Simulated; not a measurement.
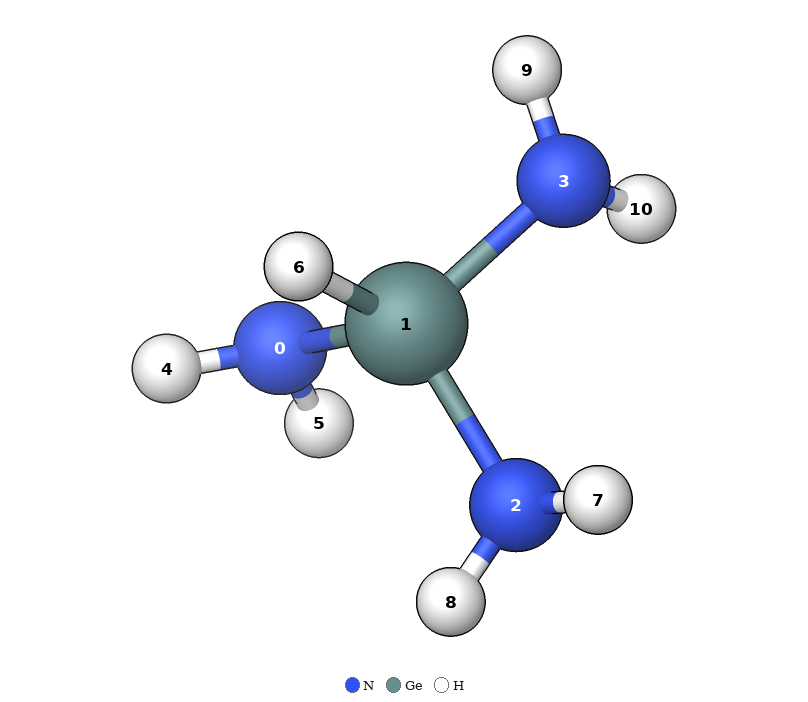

Starting geometry of the run. Atoms are numbered from 0, in the order of the input.

Input:

```yaml
crystal:
  periodic: [false, false, false]
  atoms:
    - {symbol: N, position_ang: [-1.236700, 1.127024, -0.443468]}
    - {symbol: Ge, position_ang: [0.335069, 0.288417, -0.006942]}
    - {symbol: N, position_ang: [0.027823, -0.774183, 1.455785]}
    - {symbol: N, position_ang: [0.949406, -0.929395, -1.226098]}
    - {symbol: H, position_ang: [-1.311019, 2.093820, -0.164837]}
    - {symbol: H, position_ang: [-2.081600, 0.632479, -0.195917]}
    - {symbol: H, position_ang: [1.391307, 1.409513, 0.099408]}
    - {symbol: H, position_ang: [0.809482, -1.358179, 1.718987]}
    - {symbol: H, position_ang: [-0.320229, -0.294290, 2.273154]}
    - {symbol: H, position_ang: [1.178269, -0.539743, -2.129798]}
    - {symbol: H, position_ang: [0.323692, -1.712462, -1.359873]}
basis:
  gaussian: {orbitals: "6-31G*"}
hamiltonian: {xc: {name: PBE}}
md: {timestep: 0.5 fs, n_steps: 20, ensemble: nve, temperature: 500, initial_velocities: maxwell_boltzmann, seed: 366}
```

It was started with:

```sh
dft run in.yaml --threads 4 --pin off --events-out ev --progress --plain --max-ram 10444MiB
```

Output (its end):

```
mean field -61080.86925856 eV, -2244.6805431521 hartree, gradient 2.3e-5 eV, S^2 0.000000; 1 other end points of the search recorded, 0 dependent functions left out
the calculation of the forces begins
reference -61080.86929458 eV, -2244.6805444755 hartree; 30, 30 occupied and 64, 64 virtual orbitals, 1219 factors
md step    20: t =    10.00 fs  T =   379.0 K  F+E_penalty+E_count = -61080.86925856 eV  E_kin = 0.440958 eV  conserved = -61080.42830078 eV  (29 SCF iters)
Total energy: -61080.86929458 eV, -2244.6805444755 hartree
Atom 0 at    -1.268197     1.121086    -0.388998 Å, force     0.630506    -0.353084    -0.877596 eV/Å
Atom 1 at     0.346273     0.296196    -0.025791 Å, force    -0.508673    -0.863616     0.874212 eV/Å
Atom 2 at    -0.051071    -0.780511     1.540574 Å, force    -0.586325     1.005034    -1.411063 eV/Å
Atom 3 at     1.003136    -0.956047    -1.277671 Å, force    -0.270742     0.089248     1.316433 eV/Å
Atom 4 at    -1.296061     2.062427    -0.057609 Å, force    -0.155649     1.013896     0.319472 eV/Å
Atom 5 at    -2.124594     0.632748    -0.179336 Å, force    -0.353128    -0.378496     0.270225 eV/Å
Atom 6 at     1.388052     1.448986     0.064014 Å, force     0.074532     0.044023    -0.024501 eV/Å
Atom 7 at     0.725811    -1.380722     1.696413 Å, force     1.126680    -0.944880     0.448689 eV/Å
Atom 8 at    -0.256882    -0.276908     2.412110 Å, force     0.122395     0.191733    -0.310755 eV/Å
Atom 9 at     1.213525    -0.561727    -2.187435 Å, force    -0.091499     0.237101    -0.358102 eV/Å
Atom 10 at     0.320110    -1.713372    -1.367367 Å, force     0.011904    -0.040959    -0.247015 eV/Å
Dipole moment:    -0.100908     0.147557     0.128933 e Å
```

The calculation finished and met its thresholds.

A run of the calculation behind this (11 atoms in its input) needed 23 s of wall time on 4 threads of Intel Xeon Platinum 8259CL. The host was shared, and the program was a development build.
